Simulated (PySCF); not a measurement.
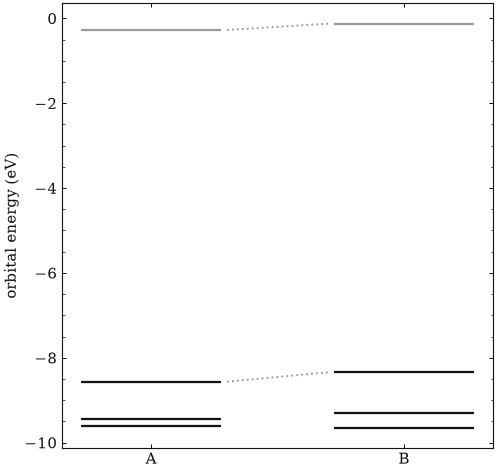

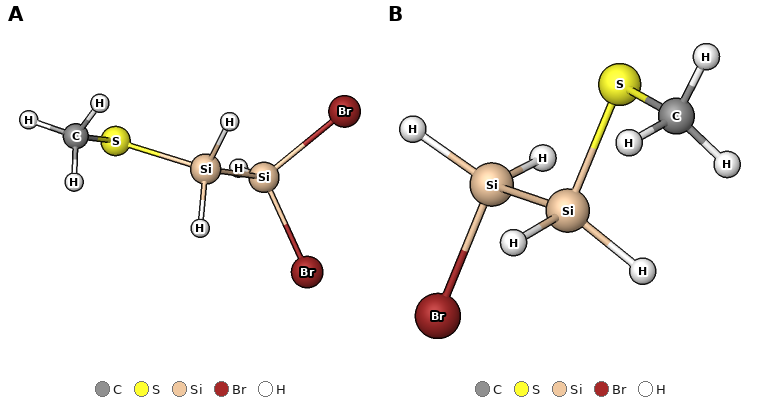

Related molecules: A is CH₆Br₂SSi₂, SMILES CS[SiH2][SiH](Br)Br; B is CH₇BrSSi₂, SMILES CS[SiH2][SiH2]Br. Frontier orbital energies, CAM-B3LYP/def2-SVPD with PySCF, at a GFN2-xTB geometry (no frequency check); drawn are at most three filled levels and, in grey, the LUMO with any level within 0.03 eV of it; dotted lines join the HOMOs and the LUMOs.

What does the change do to the frontier levels?

Answer. From A to B the HOMO rises by 0.22 eV and the LUMO rises by 0.15 eV, so the separation goes from 8.29 to 8.22 eV.

Caveats, for all or some of the runs: one conformer of a flexible molecule; spin-orbit coupling is left out, and with Br it can shift these levels and split any degenerate set; the tight-binding geometry is rougher than a DFT one and adds to the error.

Of two timed runs behind this (TDDFT CAM-B3LYP/def2-SVPD; inputs of 12 atoms), the shorter took 33 s of wall time and the longer 1.8 min, on one thread of Arm Neoverse N1 or Arm Neoverse V1. The hosts were shared, so the times are rough.
